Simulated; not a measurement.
# I(V) of Tc(0001) / 5.0 Å / 2 layers Al(111) / 5.0 Å / Tc(0001), part 2 of 2

How does Tc(0001) / 5.0 Å / 2 layers Al(111) / 5.0 Å / Tc(0001) conduct as the bias rises, and where does the voltage fall?

unnamed code; plane-wave DFT, PBE, PAW files; density and current solved under bias between two reservoirs (Landauer), atoms on ideal sites; PAW set dft+soft_1.

So far. Step 2 (With a voltage probe of 50 meV): The biased cycles converged, and the potential of a lead differs from one period to the next by at most 54 meV, more than the few hundredths of an eV wanted.

### 3. Coherent transport alone

The probe is taken away, which leaves coherent transport: elastic scattering and the film's resonances stay, the loss of phase and energy in the film goes, and states bound in the film are filled by rule, by the side they lie on.

input.yaml reads:

```yaml
crystal:
  lattice:
    - [2.74, 0.0, 0.0]
    - [-1.37, 2.3729096064, 0.0]
    - [0.0, 0.0, 74.9284693396]
  atoms:
    - { symbol: Tc, position: [0.3333333333, 0.6666666667, 0.0934224342] }
    - { symbol: Tc, position: [0.6666666667, 0.3333333333, 0.1227704247] }
    - { symbol: Tc, position: [0.3333333333, 0.6666666667, 0.1521184151] }
    - { symbol: Tc, position: [0.6666666667, 0.3333333333, 0.1814664055] }
    - { symbol: Tc, position: [0.3333333333, 0.6666666667, 0.2108143959] }
    - { symbol: Tc, position: [0.6666666667, 0.3333333333, 0.2401623863] }
    - { symbol: Tc, position: [0.3333333333, 0.6666666667, 0.2695103767] }
    - { symbol: Tc, position: [0.6666666667, 0.3333333333, 0.2988583672] }
    - { symbol: Tc, position: [0.3333333333, 0.6666666667, 0.3282063576] }
    - { symbol: Tc, position: [0.6666666667, 0.3333333333, 0.357554348] }
    - { symbol: Tc, position: [0.3333333333, 0.6666666667, 0.3869023384] }
    - { symbol: Tc, position: [0.6666666667, 0.3333333333, 0.4162503288] }
    - { symbol: Al, position: [0.0, 0.0, 0.482980639] }
    - { symbol: Al, position: [0.3333333333, 0.6666666667, 0.517019361] }
    - { symbol: Tc, position: [0.6666666667, 0.3333333333, 0.5837496712] }
    - { symbol: Tc, position: [0.3333333333, 0.6666666667, 0.6130976616] }
    - { symbol: Tc, position: [0.6666666667, 0.3333333333, 0.642445652] }
    - { symbol: Tc, position: [0.3333333333, 0.6666666667, 0.6717936424] }
    - { symbol: Tc, position: [0.6666666667, 0.3333333333, 0.7011416328] }
    - { symbol: Tc, position: [0.3333333333, 0.6666666667, 0.7304896233] }
    - { symbol: Tc, position: [0.6666666667, 0.3333333333, 0.7598376137] }
    - { symbol: Tc, position: [0.3333333333, 0.6666666667, 0.7891856041] }
    - { symbol: Tc, position: [0.6666666667, 0.3333333333, 0.8185335945] }
    - { symbol: Tc, position: [0.3333333333, 0.6666666667, 0.8478815849] }
    - { symbol: Tc, position: [0.6666666667, 0.3333333333, 0.8772295753] }
    - { symbol: Tc, position: [0.3333333333, 0.6666666667, 0.9065775658] }
kpoints:
  mp_grid: { grid: [8, 8, 1] }
hamiltonian:
  xc: pbe
  pseudopotentials: { kind: paw, paw: { Al: "soft_1/Al.paw" } }
scf:
  occupations: { method: fermi_dirac, width: 0.1 }
  max_iter: 80
output:
  current_voltage:
    leads: [[5, 7], [19, 21]]
    bias: [0.5]
    kmesh: [16, 16]
    de: 0.036
    electrode_ends: [11, 14]
  write_potential: true
  write_density: true
  volumetric_format: npy
```

Launch:

```
dft run input.yaml --threads 4 --pin off --max-ram 15360MiB --backend cpu --events-out ev --progress --plain --runs-dir out
```

Numbers of over 12 decimals in the logs are rounded to 6 here.

What it wrote:

```text
[...]
Crystal: 26 atoms, lattice volume = 487.168 Å³
Basis set: ecut = 500 eV, 12033 PW (Γ)
Bands: 220, of which v1, the nominal top of the filled ones, is band 183 counted from 1 (182 counted from 0)
Symmetry: 6 space group operations
[...]
k-points: 10 of 64 (time reversal used)
[...]
SCF iter   1: F=—  HF=-130636.642319 eV  |F-HF|=—  |Δ(HF+E_count)|=         —  Δρ=5.57e-2  dr2=1.16e3  ethr=3.10e-3  ⟨swp⟩=7.3  Hψ=8690  notcnv=0
[...]
SCF iter  13: F=-130623.866268 eV  HF=-130623.866268 eV  |F-HF|=3.23e-8  |Δ(HF+E_count)|=   1.55e-8  Δρ=3.83e-7  dr2=3.30e-8  ethr=2.73e-11  ⟨swp⟩=7.6  Hψ=5906  notcnv=0
SCF 1 converged in 13 iterations: F = -130623.866268 eV  dr2 = 3.30e-8
[...]
bias +0 V, iteration  1: dr2 2.94e-1 eV, mean Fermi level 15.3307 eV
bias +0 V, iteration  2: dr2 2.77e-3 eV, mean Fermi level 15.3322 eV
bias +0 V, iteration  3: dr2 1.06e-4 eV, mean Fermi level 15.3325 eV
bias +0 V, iteration  4: dr2 4.78e-6 eV, mean Fermi level 15.3325 eV
bias +0 V, iteration  5: dr2 1.57e-7 eV, mean Fermi level 15.3325 eV
bias +0 V, iteration  6: dr2 1.44e-8 eV, mean Fermi level 15.3325 eV
bias +0.5 V, iteration  1: dr2 1.18e3 eV, mean Fermi level 15.3439 eV
bias +0.5 V, iteration  2: dr2 2.69e1 eV, mean Fermi level 15.3443 eV
bias +0.5 V, iteration  3: dr2 1.27e0 eV, mean Fermi level 15.3441 eV
bias +0.5 V, iteration  4: dr2 1.73e-2 eV, mean Fermi level 15.3462 eV
bias +0.5 V, iteration  5: dr2 3.36e-3 eV, mean Fermi level 15.3455 eV
bias +0.5 V, iteration  6: dr2 1.11e-4 eV, mean Fermi level 15.3458 eV
bias +0.5 V, iteration  7: dr2 1.12e-5 eV, mean Fermi level 15.3458 eV
bias +0.5 V, iteration  8: dr2 7.32e-7 eV, mean Fermi level 15.3458 eV
bias +0.5 V, iteration  9: dr2 4.10e-8 eV, mean Fermi level 15.3458 eV
transmission: 162 of 1620 steps passed
transmission: 324 of 1620 steps passed
[...]
transmission: 1620 of 1620 steps passed
[...]
SCF converged after 13 iterations
Free energy (F): -130623.866268 eV
[...]
Internal energy: -130623.043195 eV  (E = F + TS)
E sigma→0 (E₀):  -130623.454731 eV
Entropy (-TS):   -0.823073 eV (-31.657 meV/atom)
Fermi energy:    15.325182 eV
[...]
--- Band table (eV; the first three rows and the last of 10) ---
  k-point 0: bands = [... 179 lower, 14.3246, 14.3246, 14.3246, 14.3246, 14.4301, 14.4301, 14.4301, 14.4301, ... 33 higher]
  k-point 1: bands = [... 179 lower, 14.4746, 14.4746, 14.5128, 14.5129, 14.5789, 14.6043, 14.6097, 14.6097, ... 33 higher]
  k-point 2: bands = [... 179 lower, 14.7880, 14.7882, 14.8842, 14.8842, 15.1227, 15.1227, 15.3603, 15.3603, ... 33 higher]
  k-point 9: bands = [... 179 lower, 15.1520, 15.1844, 15.1849, 15.2845, 15.2847, 15.4600, 15.4602, 15.7841, ... 33 higher]
--- Current–voltage curve ---
[...]
electrodes : end at 31.19 and 43.74 Å
  density    : 377 bands, filled at a thermal energy of 1.000e-1 eV; current at 300 K
[...]
At 0 V the conductance is 4.4342e-6 S, 6.8200e13 S/m².
  At 0.5 V, more electrons lie in bound states, which couple to no lead and are filled by their side, than have moved since 0 V: before a thin film that holds them the field can be low. See output.current_voltage.electrode_ends.
```

The job ended after 5.7 min (4 threads of AMD EPYC 9R14 (Zen 4), shared host; peak memory 5.5 GiB).

Numbers from this step:

| Quantity | Value |
| --- | --- |
| conductance at 0 V | 6.82e13 S/m² |
| conductance at 0 V per cell | 0.05723 G₀ |
| current at 0.5 V | 6.68e-7 A |
| voltage drop at 0.5 V | 0.4934 V |
| I/V at the lowest positive bias, per cell | 0.01724 G₀ |

Cell area 6.502 Å². Current through one cell, I against bias:

```
bias (V)  current through one cell, I (μA)
   0.000                                 0
   0.500                             0.668
```

Curves for up to five of the biases; the window between the two Fermi levels is ±V/2. Transmission per spin, zone mean against energy, zero at the mean Fermi level; read off at these points:

```
energy (eV)     0 V    0.5 V
     -0.540       -   0.0182
     -0.468       -   0.0103
     -0.396       -   0.0129
     -0.360       -  0.00858
     -0.288  0.0394   0.0459
     -0.216  0.0235   0.0307
     -0.180  0.0792   0.0276
     -0.144  0.0290   0.0352
     -0.108  0.0148   0.0209
     -0.036  0.0298  0.00365
      0.000  0.0726  0.00422
      0.036  0.0790   0.0105
      0.108  0.0234  0.00628
      0.144  0.0125   0.0150
      0.216  0.0110   0.0166
      0.288  0.0208   0.0200
      0.360       -   0.0213
      0.396       -   0.0257
      0.468       -   0.0182
      0.540       -   0.0226
```

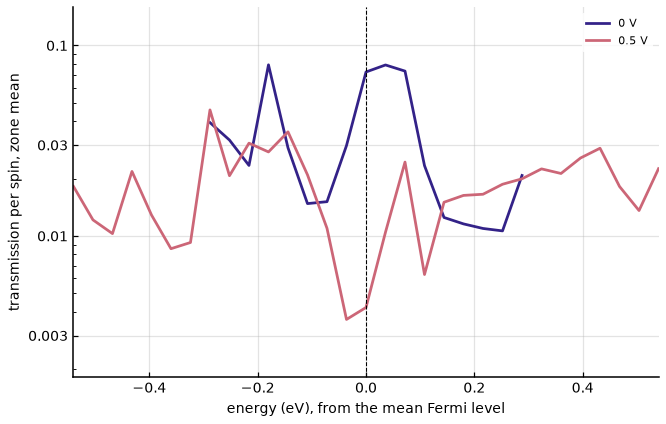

Transmission per spin, zone mean, plotted against energy.

The open channels of the leads at 0 V, zone mean by energy, zero at the Fermi level:

```
energy (eV)  channels left  channels right
     -0.288           1.54            1.54
     -0.252           1.56            1.56
     -0.216           1.61            1.61
     -0.180           1.52            1.52
     -0.144           1.56            1.56
     -0.108           1.52            1.52
     -0.072           1.38            1.38
     -0.036           1.38            1.38
      0.000           1.55            1.55
      0.036           1.59            1.59
      0.072           1.48            1.48
      0.108           1.55            1.55
      0.144            1.5             1.5
      0.180           1.41            1.41
      0.216           1.41            1.41
      0.252           1.41            1.41
      0.288           1.45            1.45
```

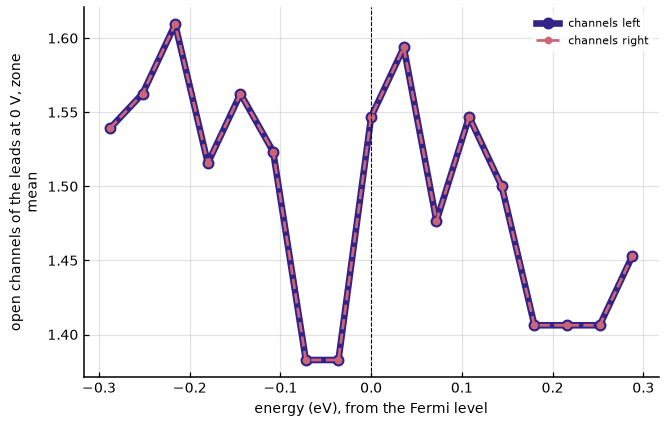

Open channels of the leads at 0 V, zone mean against energy.

The Hartree potential energy less that at 0 V, planar mean, 0.5 V by z:

```
z (Å)  Hartree potential energy less that at 0 V, planar mean, 0.5 V (eV)
    0                                                              0.0129
    5                                                               0.248
   10                                                               0.263
   15                                                               0.263
   20                                                               0.261
   25                                                               0.259
   30                                                               0.257
   35                                                             -0.0927
   40                                                              -0.101
   45                                                              -0.230
   50                                                              -0.233
   55                                                              -0.234
   60                                                              -0.237
   65                                                              -0.237
   70                                                              -0.218
```

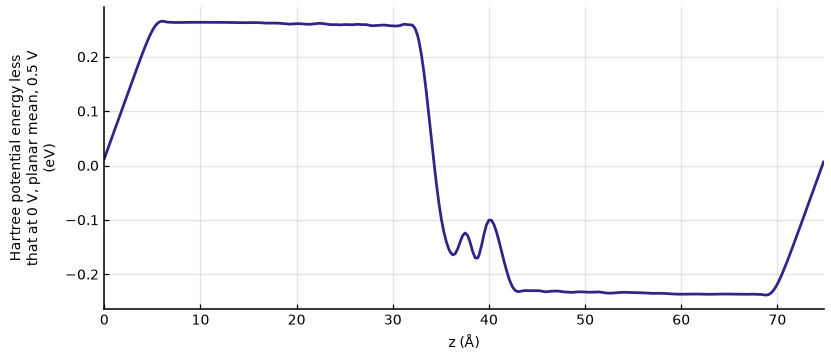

Hartree potential energy less that at 0 V, planar mean, 0.5 V against z.

The conductance at 0 V is 6.8e13 S/m², 21 % over the 5.6e13 S/m² of the last finished run.

### 4. Summary of results

| Property | Result |
| --- | --- |
| conductance at 0 V, with the probe | 5.6e13 S/m² |
| current density at 0.5 V, with the probe | 1.05e13 A/m² |
| voltage drop at 0.5 V, with the probe | 0.493 V |

In words: With the voltage probe the junction passes 1.0e13 A/m² at 0.5 V and has a conductance of 5.6e13 S/m² at 0 V. With 0.047 G0 per surface cell the junction is in the tunnelling regime. 98.6 % of the bias falls between the cuts in the two leads at 0.5 V, the rest at the reservoirs. The conductance at 0 V is 2.7 times I/V at 0.5 V: with the probe the transmission lists the coherent part alone, so this isn't traced here. The leads' potential fails to repeat by up to 54 meV, more than the few hundredths of an eV wanted. On every other k-point the current with the probe differs by up to 27 % (at 0.5 V), so the mesh isn't converged. On every other k-point the current without the probe differs by up to 31 % (at 0.5 V), so the mesh isn't converged. With the voltage probe the current at 0.5 V is 1.02 times that of coherent transport alone, a difference no larger than the currents' own change on the half mesh. Al(111) is compressed by 4.3 % in plane to fit Tc(0001), at its own atomic volume.

[Logs are printed without paths, hosts, clocks, repeated set-up lines and the standing remarks that a program may print on its own settings, such as how far it seeks lower states.]

[Hosts, paths, dates, database ids (printed as entryN), source tags and the programs' standing remarks are cut or masked in the printed files.]
